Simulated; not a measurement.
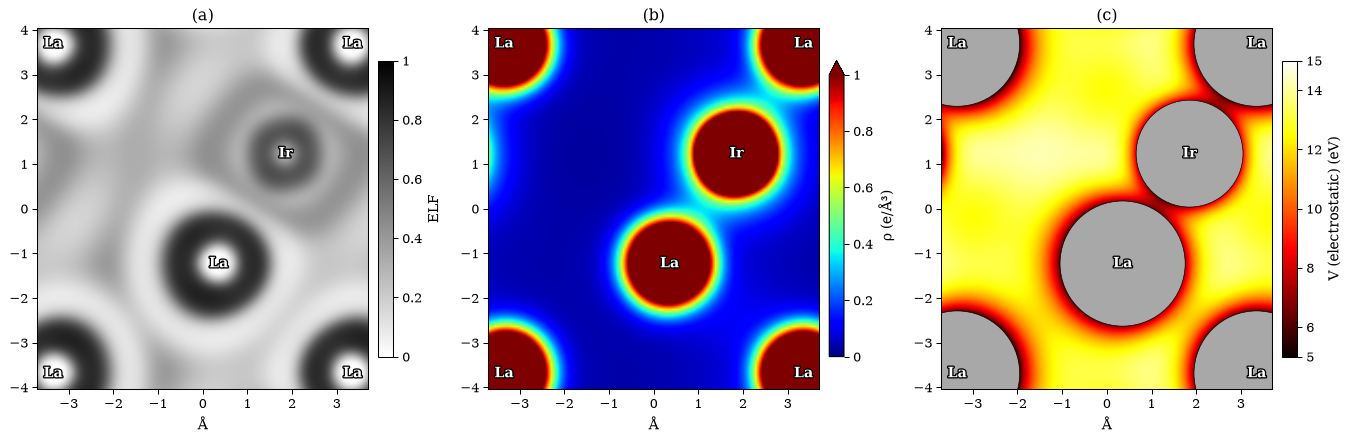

La$_{2}$Ir. (a) ELF; (b) valence pseudo-density; (c) electrostatic potential energy of an electron on the (110) plane of the conventional cell. Grey discs cover the atomic cores in the potential map.

Space group P-3m1; a structure generated by program, which may or may not match a known phase; computed without spin polarisation.

Method: DFT PBE, scalar-relativistic, plane waves, PAW.

In a PAW calculation such maps are meaningful between the atoms, not at the nuclei.

```
La Ir
1.0
     4.26044    0.00000    0.00000
    -2.13022    3.68965    0.00000
     0.00000    0.00000    6.70101
La Ir
2 1
Cartesian
  0.0000 2.4598 1.4987
  2.1302 1.2299 5.2023
  0.0000 0.0000 0.0000
```

> What does the map show?

The plane passes through La and Ir nuclei. La–Ir (2.88 Å): ρ is about 0.35 e/Å³ halfway; the ELF is about 0.25 at the midpoint: no localised pair shows between them. Between the atoms the lowest density in this plane is 0.03 e/Å³. The features right at La and Ir lie inside the PAW spheres, where the map follows smoothed inner orbitals and isn't to be read closely. Outside the cores the potential energy rises away from the atoms and is highest about 3.0 Å from the nearest atoms; its zero is arbitrary.

Time and hardware: the PBE cell relaxation behind this (3 atoms in its input) needed 40 s of wall time on one thread of AMD EPYC 9R45 (Zen 5), with a peak memory of 0.66 GiB. The command was `dft run input.yaml --threads 1 --pin off --max-ram 3072MiB --backend cpu --events-out ev --progress --plain --runs-dir out`. The host was shared, and the program was a development build.
